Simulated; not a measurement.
Run report: ZrH₃Cl₂O₃, nudged elastic band

The run: nudged elastic band of ZrH₃Cl₂O₃, multiplicity 2. Method and program: UKS PBE/def2-SVP.

It belongs to a series of runs on one base structure; here: band between the two ends.

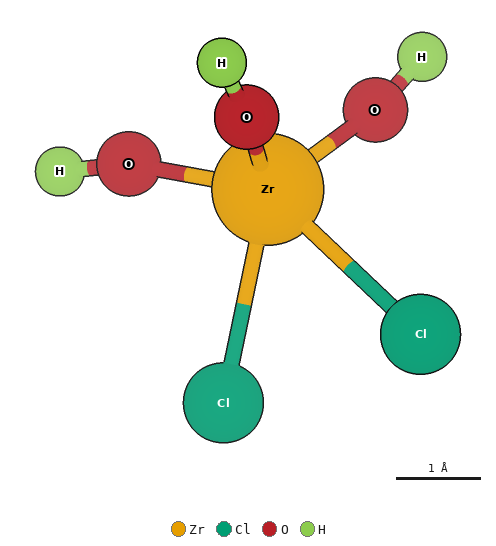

**Figure 1.** The input geometry (ball-and-stick view, seen at a tilt). Sticks mark near contacts.

## Summary

```tsv
quantity	value
outcome	converged
highest image above the start	0.001 eV
highest image above the end	0.002 eV
hardware	4 threads of Arm Neoverse V1, 24 GiB of memory available, shared host
wall time	9.9 min (CPU time 38 min)
peak memory	0.27 GiB
```

## Remarks

Whether the highest image is a saddle point, and of what order, was not checked.

## Input file
```yaml
crystal:
  periodic: [false, false, false]
  atoms:
    - { symbol: Zr, position_ang: [-0.102631, -0.159093, 0.602309] }
    - { symbol: Cl, position_ang: [-0.219099, 1.736398, 2.377667] }
    - { symbol: O, position_ang: [1.626317, -0.551394, -0.13923] }
    - { symbol: H, position_ang: [2.315185, -0.721851, -0.7964] }
    - { symbol: O, position_ang: [-0.893784, 1.078138, -0.647888] }
    - { symbol: H, position_ang: [-1.323707, 1.832243, -1.07311] }
    - { symbol: O, position_ang: [-1.268946, -1.682551, 0.489233] }
    - { symbol: H, position_ang: [-1.777689, -2.47069, 0.258052] }
    - { symbol: Cl, position_ang: [0.552355, -0.709701, 3.106866] }
magnetization:
  spin_polarized: true
  initial_magnetization: 1
basis:
  gaussian: { orbitals: def2-SVP }
hamiltonian:
  xc: pbe
neb:
  order_check: false
  images: 5
  f_tol: 0.03
  max_iterations: 60
  spring: 20.0
  final_atoms:
    - { symbol: Zr, position_ang: [-0.09669879, -0.12637302, 0.59201141] }
    - { symbol: Cl, position_ang: [0.82483773, 1.65035643, 2.33259811] }
    - { symbol: O, position_ang: [1.6243427, -0.43905712, -0.20312733] }
    - { symbol: H, position_ang: [2.34143926, -0.67873986, -0.8050459] }
    - { symbol: O, position_ang: [-1.10105193, 1.17925945, -0.397222] }
    - { symbol: H, position_ang: [-1.59587547, 1.6573551, -1.0757909] }
    - { symbol: O, position_ang: [-1.0513602, -1.76930001, 0.25884989] }
    - { symbol: H, position_ang: [-1.54495083, -2.59550779, 0.34759151] }
    - { symbol: Cl, position_ang: [-0.49268148, -0.52649418, 3.12763421] }
  initial_path:
    images:
      - { positions_ang: [[-0.102631, -0.159093, 0.602309], [-0.219099, 1.736398, 2.377667], [1.626317, -0.551394, -0.13923], [2.315185, -0.721851, -0.7964], [-0.893784, 1.078138, -0.647888], [-1.323707, 1.832243, -1.07311], [-1.268946, -1.682551, 0.489233], [-1.777689, -2.47069, 0.258052], [0.552355, -0.709701, 3.106866]] }
      - { positions_ang: [[-0.0728833, -0.12807538, 0.39352394], [-0.09321081, 1.24010972, 2.49270162], [1.71236368, -0.4772313, -0.36214079], [2.24609452, -0.91915087, -0.80666907], [-0.88810004, 1.25837695, -0.7177464], [-1.50349814, 1.70689489, -1.04921507], [-1.23738716, -1.69581801, 0.1736857], [-1.72488972, -2.33128268, 0.30105285], [0.46951197, -0.30232432, 3.75230623]] }
      - { positions_ang: [[-0.04313561, -0.09705777, 0.18473889], [0.03267738, 0.74382144, 2.60773624], [1.79841037, -0.4030686, -0.58505158], [2.17700404, -1.11645073, -0.81693815], [-0.88241607, 1.4386159, -0.7876048], [-1.68328928, 1.58154679, -1.02532015], [-1.20582832, -1.70908502, -0.14186161], [-1.67209043, -2.19187537, 0.3440537], [0.38666894, 0.10505236, 4.39774646]] }
      - { positions_ang: [[-0.01338791, -0.06604015, -0.02404617], [0.15856557, 0.24753316, 2.72277086], [1.88445705, -0.3289059, -0.80796237], [2.10791356, -1.3137506, -0.82720722], [-0.87673211, 1.61885484, -0.85746319], [-1.86308043, 1.45619868, -1.00142522], [-1.17426948, -1.72235202, -0.45740891], [-1.61929115, -2.05246805, 0.38705454], [0.30382591, 0.51242903, 5.04318669]] }
      - { positions_ang: [[-0.0411582, -0.08615111, 0.18130636], [0.38065629, 0.71514092, 2.59271328], [1.79775227, -0.36562297, -0.60635069], [2.18575546, -1.10208035, -0.81982011], [-0.95150539, 1.47232304, -0.70404946], [-1.77401211, 1.52325082, -1.02621378], [-1.13329972, -1.73800135, -0.21865598], [-1.59451104, -2.2334813, 0.3739002], [0.03832344, 0.1661213, 4.40466919]] }
      - { positions_ang: [[-0.06892849, -0.10626207, 0.38665888], [0.60274701, 1.18274867, 2.4626557], [1.71104749, -0.40234005, -0.40473901], [2.26359736, -0.89041011, -0.81243301], [-1.02627866, 1.32579125, -0.55063573], [-1.68494379, 1.59030296, -1.05100234], [-1.09232996, -1.75365068, 0.02009696], [-1.56973094, -2.41449454, 0.36074585], [-0.22717902, -0.18018644, 3.7661517]] }
      - { positions_ang: [[-0.09669879, -0.12637302, 0.59201141], [0.82483773, 1.65035643, 2.33259811], [1.6243427, -0.43905712, -0.20312733], [2.34143926, -0.67873986, -0.8050459], [-1.10105193, 1.17925945, -0.397222], [-1.59587547, 1.6573551, -1.0757909], [-1.0513602, -1.76930001, 0.25884989], [-1.54495083, -2.59550779, 0.34759151], [-0.49268148, -0.52649418, 3.12763421]] }
```

Launch command:
```bash
dft run input.yaml --threads 4 --pin off --max-ram 5120MiB --backend cpu --events-out ev --progress --plain --runs-dir out
```

## The program's output
```
Engine: dft, aarch64-unknown-linux-gnu
Functional definition: PBE
  parameter kappa = 0.804
  parameter beta = 0.06672455060314922
  exchange = pbe_x(kappa = kappa, mu = beta*pi^2/3)
  correlation = pbe_c(beta = beta)
1271 factors; their error is unknown
mean field evaluation 1: about -32475.4840 eV, gradient 7.2e1 eV
mean field evaluation 2: about -32201.7908 eV, gradient 2.4e2 eV
mean field evaluation 4: about -32492.3641 eV, gradient 1.6e1 eV
mean field evaluation 8: about -32493.6815 eV, gradient 4.0e-1 eV
mean field evaluation 16: about -32493.6386 eV, gradient 6.5e-4 eV
mean field evaluation 32: about -32492.8866 eV, gradient 1.8e0 eV
mean field -32493.63855494 eV, -1194.1191919149 hartree, gradient 3.7e-5 eV, S^2 0.751516; 4 other end points of the search recorded, 0 dependent functions left out
the calculation of the forces begins
reference -32493.63864612 eV, -1194.1191952657 hartree; 37, 36 occupied and 87, 88 virtual orbitals, 1271 factors
1271 factors; their error is unknown
mean field evaluation 64: about -32489.0428 eV, gradient 2.0e1 eV
mean field -32493.63933384 eV, -1194.1192205389 hartree, gradient 4.0e-5 eV, S^2 0.751521; 4 other end points of the search recorded, 0 dependent functions left out
[... from here on the field's lines of each further geometry are left out, up to the last ...]
NEB iter   1: max|band force component| = 1.211e1 eV/Å  barrier→ = 5.1187 eV  barrier← = 5.1195 eV  Δτ_max = 0.2000 Å  (487 SCF iters)
NEB iter   2: max|band force component| = 3.125e0 eV/Å  barrier→ = 1.5763 eV  barrier← = 1.5770 eV  Δτ_max = 0.1964 Å  (190 SCF iters)
NEB iter   3: max|band force component| = 1.475e0 eV/Å  barrier→ = 1.0588 eV  barrier← = 1.0596 eV  Δτ_max = 0.1945 Å  (181 SCF iters)
NEB iter   4: max|band force component| = 6.220e-1 eV/Å  barrier→ = 0.9412 eV  barrier← = 0.9420 eV  Δτ_max = 0.1873 Å  (178 SCF iters)
NEB iter   5: max|band force component| = 3.521e-1 eV/Å  barrier→ = 0.8856 eV  barrier← = 0.8863 eV  CI = image 3  Δτ_max = 0.1960 Å  (190 SCF iters)
NEB iter   6: max|band force component| = 2.246e-1 eV/Å  barrier→ = 0.8622 eV  barrier← = 0.8630 eV  CI = image 3  Δτ_max = 0.1810 Å  (190 SCF iters)
NEB iter   7: max|band force component| = 4.728e-1 eV/Å  barrier→ = 0.8381 eV  barrier← = 0.8389 eV  CI = image 3  Δτ_max = 0.0933 Å  (196 SCF iters)
NEB iter   8: max|band force component| = 1.655e-1 eV/Å  barrier→ = 0.8232 eV  barrier← = 0.8240 eV  CI = image 3  Δτ_max = 0.1888 Å  (181 SCF iters)
NEB iter   9: max|band force component| = 2.493e-1 eV/Å  barrier→ = 0.7919 eV  barrier← = 0.7927 eV  CI = image 3  Δτ_max = 0.0938 Å  (199 SCF iters)
NEB iter  10: max|band force component| = 1.301e-1 eV/Å  barrier→ = 0.7761 eV  barrier← = 0.7768 eV  CI = image 3  Δτ_max = 0.1892 Å  (182 SCF iters)
NEB iter  11: max|band force component| = 5.667e-1 eV/Å  barrier→ = 0.7544 eV  barrier← = 0.7552 eV  CI = image 2  Δτ_max = 0.0943 Å  (191 SCF iters)
NEB iter  12: max|band force component| = 1.209e-1 eV/Å  barrier→ = 0.7469 eV  barrier← = 0.7477 eV  CI = image 2  Δτ_max = 0.1904 Å  (178 SCF iters)
NEB iter  13: max|band force component| = 9.056e-1 eV/Å  barrier→ = 0.7257 eV  barrier← = 0.7265 eV  CI = image 4  Δτ_max = 0.0935 Å  (190 SCF iters)
NEB iter  14: max|band force component| = 3.162e-1 eV/Å  barrier→ = 0.7221 eV  barrier← = 0.7229 eV  CI = image 2  Δτ_max = 0.1884 Å  (177 SCF iters)
NEB iter  15: max|band force component| = 1.277e-1 eV/Å  barrier→ = 0.6935 eV  barrier← = 0.6943 eV  CI = image 2  Δτ_max = 0.2000 Å  (174 SCF iters)
NEB iter  16: max|band force component| = 1.903e-1 eV/Å  barrier→ = 0.6635 eV  barrier← = 0.6643 eV  CI = image 2  Δτ_max = 0.1007 Å  (176 SCF iters)
NEB iter  17: max|band force component| = 1.301e0 eV/Å  barrier→ = 0.6510 eV  barrier← = 0.6518 eV  CI = image 4  Δτ_max = 0.1011 Å  (175 SCF iters)
NEB iter  18: max|band force component| = 5.664e-1 eV/Å  barrier→ = 0.6392 eV  barrier← = 0.6400 eV  CI = image 2  Δτ_max = 0.2000 Å  (175 SCF iters)
NEB iter  19: max|band force component| = 4.987e-1 eV/Å  barrier→ = 0.6128 eV  barrier← = 0.6136 eV  CI = image 4  Δτ_max = 0.2000 Å  (180 SCF iters)
NEB iter  20: max|band force component| = 4.163e-1 eV/Å  barrier→ = 0.5964 eV  barrier← = 0.5972 eV  CI = image 4  Δτ_max = 0.2000 Å  (174 SCF iters)
NEB iter  21: max|band force component| = 3.179e-1 eV/Å  barrier→ = 0.5843 eV  barrier← = 0.5850 eV  CI = image 4  Δτ_max = 0.2000 Å  (175 SCF iters)
NEB iter  22: max|band force component| = 4.593e-1 eV/Å  barrier→ = 0.5694 eV  barrier← = 0.5701 eV  CI = image 4  Δτ_max = 0.2000 Å  (171 SCF iters)
NEB iter  23: max|band force component| = 5.254e-1 eV/Å  barrier→ = 0.5491 eV  barrier← = 0.5499 eV  CI = image 4  Δτ_max = 0.2000 Å  (177 SCF iters)
NEB iter  24: max|band force component| = 6.183e-1 eV/Å  barrier→ = 0.5264 eV  barrier← = 0.5272 eV  CI = image 4  Δτ_max = 0.2000 Å  (178 SCF iters)
NEB iter  25: max|band force component| = 4.721e-1 eV/Å  barrier→ = 0.4863 eV  barrier← = 0.4870 eV  CI = image 4  Δτ_max = 0.2000 Å  (175 SCF iters)
NEB iter  26: max|band force component| = 4.312e-1 eV/Å  barrier→ = 0.3754 eV  barrier← = 0.3762 eV  CI = image 4  Δτ_max = 0.2000 Å  (170 SCF iters)
NEB iter  27: max|band force component| = 4.102e-1 eV/Å  barrier→ = 0.1971 eV  barrier← = 0.1978 eV  CI = image 4  Δτ_max = 0.2000 Å  (172 SCF iters)
NEB iter  28: max|band force component| = 2.496e-1 eV/Å  barrier→ = 0.0466 eV  barrier← = 0.0474 eV  CI = image 4  Δτ_max = 0.2000 Å  (171 SCF iters)
NEB iter  29: max|band force component| = 7.321e-1 eV/Å  barrier→ = 0.0599 eV  barrier← = 0.0606 eV  CI = image 4  Δτ_max = 0.0995 Å  (171 SCF iters)
NEB iter  30: max|band force component| = 1.234e-1 eV/Å  barrier→ = 0.0154 eV  barrier← = 0.0162 eV  CI = image 4  Δτ_max = 0.0848 Å  (168 SCF iters)
NEB iter  31: max|band force component| = 8.008e-2 eV/Å  barrier→ = 0.0105 eV  barrier← = 0.0113 eV  CI = image 4  Δτ_max = 0.1858 Å  (166 SCF iters)
NEB iter  32: max|band force component| = 1.601e-1 eV/Å  barrier→ = 0.0075 eV  barrier← = 0.0083 eV  CI = image 4  Δτ_max = 0.0940 Å  (167 SCF iters)
NEB iter  33: max|band force component| = 6.856e-2 eV/Å  barrier→ = 0.0046 eV  barrier← = 0.0054 eV  CI = image 4  Δτ_max = 0.1835 Å  (167 SCF iters)
NEB iter  34: max|band force component| = 1.078e0 eV/Å  barrier→ = 0.0037 eV  barrier← = 0.0044 eV  CI = image 3  Δτ_max = 0.0940 Å  (166 SCF iters)
NEB iter  35: max|band force component| = 3.352e-1 eV/Å  barrier→ = 0.0017 eV  barrier← = 0.0025 eV  CI = image 1  Δτ_max = 0.1286 Å  (165 SCF iters)
NEB iter  36: max|band force component| = 8.099e-2 eV/Å  barrier→ = 0.0016 eV  barrier← = 0.0024 eV  CI = image 1  Δτ_max = 0.0349 Å  (167 SCF iters)
the calculation of the forces begins
reference -32493.63839144 eV, -1194.1191859061 hartree; 37, 36 occupied and 87, 88 virtual orbitals, 1271 factors
1271 factors; their error is unknown
mean field evaluation 1760: about -32490.8093 eV, gradient 1.5e1 eV
mean field -32493.63728644 eV, -1194.1191452982 hartree, gradient 1.1e-5 eV, S^2 0.751508; 5 other end points of the search recorded, 0 dependent functions left out
the calculation of the forces begins
reference -32493.63737757 eV, -1194.1191486471 hartree; 37, 36 occupied and 87, 88 virtual orbitals, 1271 factors
NEB iter  37: max|band force component| = 2.983e-2 eV/Å  barrier→ = 0.0013 eV  barrier← = 0.0020 eV  CI = image 1  Δτ_max = 0.0000 Å  (653 SCF iters)
```

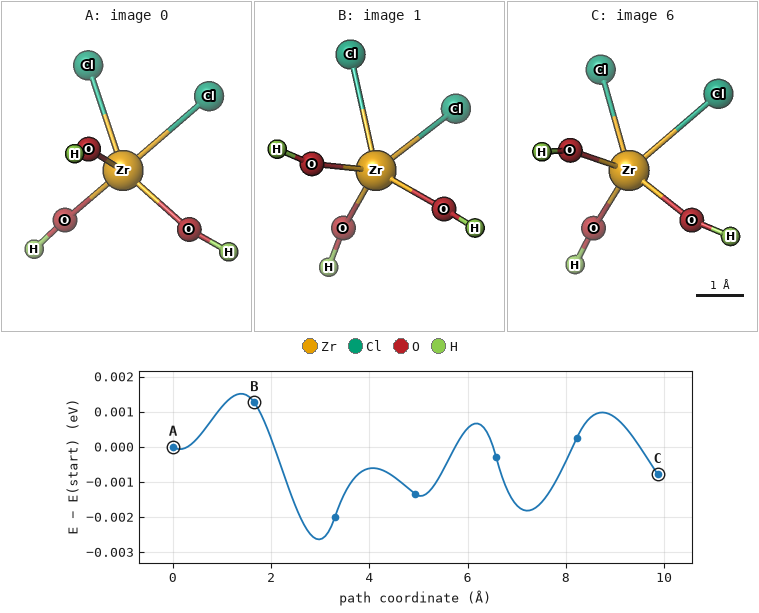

**Figure 2.** Images of the last band (counted from 0; ball-and-stick, seen at a tilt) above the energy along the path; the line is a cubic interpolation that uses the forces. The highest image is number 1, 0.001 eV above the start and 0.002 eV above the end (the climbing image); the end lies 0.001 eV below the start. The path is 9.87 Å long. The band converged in 37 iterations.

```
Total energy: -32493.63737757 eV, -1194.1191486471 hartree
Atom 0 at    -0.126161    -0.137500     0.591015 Å, force     0.005219     0.010061     0.000621 eV/Å
Atom 1 at    -1.174525     1.031027     2.708285 Å, force    -0.003852    -0.000769     0.003985 eV/Å
Atom 2 at     1.504325    -0.663043    -0.299377 Å, force    -0.002386    -0.001433    -0.004414 eV/Å
Atom 3 at     2.406395    -0.963323    -0.473839 Å, force    -0.001478    -0.000652     0.000136 eV/Å
Atom 4 at    -0.773006     1.268501    -0.549451 Å, force     0.015995    -0.005365    -0.004266 eV/Å
Atom 5 at    -1.000485     1.961928    -1.182029 Å, force    -0.007572     0.000945     0.004923 eV/Å
Atom 6 at    -1.293060    -1.659422     0.479877 Å, force    -0.003977    -0.001873     0.001391 eV/Å
Atom 7 at    -1.852645    -2.337662     0.077017 Å, force     0.001193    -0.002478    -0.000299 eV/Å
Atom 8 at     1.217164    -0.149006     2.826002 Å, force    -0.003143     0.001565    -0.002077 eV/Å
Dipole moment:     0.031079    -0.131940    -0.636079 e Å
this run last wrote the band of iteration 37 to [file]
```

## The last band as extended XYZ (Å, eV, eV/Å)
```
9
Properties=species:S:1:pos:R:3:forces:R:3 image=0 energy=-32493.63856
Zr   -0.1026   -0.1591    0.6023   -0.0185   0.0223   0.0246
Cl   -0.2191    1.7364    2.3777   -0.0001   0.0018   0.0097
O     1.6263   -0.5514   -0.1392    0.0131  -0.0039  -0.0184
H     2.3152   -0.7219   -0.7964   -0.0074   0.0021   0.0067
O    -0.8938    1.0781   -0.6479   -0.0014  -0.0061  -0.0300
H    -1.3237    1.8322   -1.0731    0.0080  -0.0033   0.0074
O    -1.2689   -1.6826    0.4892   -0.0009  -0.0129  -0.0074
H    -1.7777   -2.4707    0.2581    0.0019   0.0065   0.0042
Cl    0.5524   -0.7097    3.1069    0.0053  -0.0065   0.0032
9
Properties=species:S:1:pos:R:3:forces:R:3 image=1 energy=-32493.63729
Zr   -0.1262   -0.1375    0.5910    0.0052   0.0101   0.0006
Cl   -1.1745    1.0310    2.7083   -0.0039  -0.0008   0.0040
O     1.5043   -0.6630   -0.2994   -0.0024  -0.0014  -0.0044
H     2.4064   -0.9633   -0.4738   -0.0015  -0.0007   0.0001
O    -0.7730    1.2685   -0.5495    0.0160  -0.0054  -0.0043
H    -1.0005    1.9619   -1.1820   -0.0076   0.0009   0.0049
O    -1.2931   -1.6594    0.4799   -0.0040  -0.0019   0.0014
H    -1.8526   -2.3377    0.0770    0.0012  -0.0025  -0.0003
Cl    1.2172   -0.1490    2.8260   -0.0031   0.0016  -0.0021
9
Properties=species:S:1:pos:R:3:forces:R:3 image=2 energy=-32493.64057
Zr   -0.1068   -0.1963    0.5743   -0.0084  -0.0007   0.0077
Cl   -1.3539   -0.3697    2.8629    0.0051   0.0037  -0.0056
O     1.6189   -0.6887   -0.1342   -0.0019  -0.0003  -0.0124
H     2.5565   -0.6606   -0.3675    0.0032  -0.0013   0.0102
O    -0.7030    1.4139   -0.2840   -0.0039   0.0027  -0.0007
H    -1.0254    2.0027   -0.9804   -0.0008  -0.0016   0.0013
O    -1.2173   -1.6356   -0.0762    0.0067  -0.0078  -0.0028
H    -1.9146   -2.3034   -0.1280   -0.0027   0.0056  -0.0001
Cl    1.0536    0.7891    2.7107    0.0028  -0.0003   0.0025
9
Properties=species:S:1:pos:R:3:forces:R:3 image=3 energy=-32493.63990
Zr   -0.1281   -0.1686    0.5698   -0.0036   0.0215   0.0237
Cl   -0.1707   -1.3749    2.8838    0.0077  -0.0063   0.0110
O     1.6459   -0.3979   -0.1327   -0.0069  -0.0057   0.0017
H     2.3206   -0.5962   -0.7973    0.0032   0.0018   0.0052
O    -0.9250    1.3789   -0.2598   -0.0120  -0.0184  -0.0293
H    -1.1777    2.2766   -0.5131    0.0033  -0.0001   0.0075
O    -1.2169   -1.6025   -0.1290   -0.0024   0.0298  -0.0039
H    -1.7301   -2.4204   -0.1739    0.0016  -0.0128  -0.0081
Cl    0.2900    1.2565    2.7298    0.0091  -0.0097  -0.0078
9
Properties=species:S:1:pos:R:3:forces:R:3 image=4 energy=-32493.63885
Zr   -0.0745   -0.1618    0.5718   -0.0230  -0.0092   0.0131
Cl    1.3042   -0.9341    2.6745    0.0068   0.0095   0.0073
O     1.4832   -0.3094   -0.5459    0.0012   0.0087  -0.0051
H     2.2965   -0.4360   -1.0510    0.0047  -0.0059   0.0033
O    -1.0257    1.2998   -0.2615    0.0017   0.0017  -0.0008
H    -1.6077    2.0652   -0.3641    0.0007  -0.0032  -0.0006
O    -1.1824   -1.7156    0.3574    0.0002   0.0064  -0.0088
H    -1.7006   -2.4063   -0.0781   -0.0019   0.0009  -0.0008
Cl   -0.5850    0.9497    2.8744    0.0096  -0.0090  -0.0076
9
Properties=species:S:1:pos:R:3:forces:R:3 image=5 energy=-32493.63830
Zr   -0.1077   -0.1619    0.6037   -0.0068   0.0034   0.0008
Cl    1.5574    0.6427    2.4309    0.0000  -0.0030  -0.0006
O     1.3923   -0.3324   -0.5968    0.0020  -0.0036  -0.0006
H     2.2772   -0.3941   -0.9807    0.0011   0.0030  -0.0004
O    -1.2155    1.1813   -0.2164    0.0062  -0.0017  -0.0035
H    -1.5415    1.7225   -0.9492   -0.0030  -0.0010   0.0036
O    -0.9356   -1.8953    0.5010   -0.0026   0.0035  -0.0018
H    -1.5157   -2.6471    0.3224    0.0033  -0.0018   0.0017
Cl   -1.0030    0.2357    3.0627   -0.0002   0.0015   0.0007
9
Properties=species:S:1:pos:R:3:forces:R:3 image=6 energy=-32493.63933
Zr   -0.0967   -0.1264    0.5920   -0.0011  -0.0006   0.0112
Cl    0.8248    1.6504    2.3326    0.0008  -0.0003  -0.0070
O     1.6243   -0.4391   -0.2031    0.0040   0.0031   0.0011
H     2.3414   -0.6787   -0.8050   -0.0018  -0.0011  -0.0024
O    -1.1011    1.1793   -0.3972   -0.0005   0.0050   0.0002
H    -1.5959    1.6574   -1.0758    0.0007  -0.0024  -0.0020
O    -1.0514   -1.7693    0.2589   -0.0006  -0.0017  -0.0047
H    -1.5450   -2.5955    0.3476    0.0002   0.0004  -0.0004
Cl   -0.4927   -0.5265    3.1276   -0.0018  -0.0023   0.0040
```
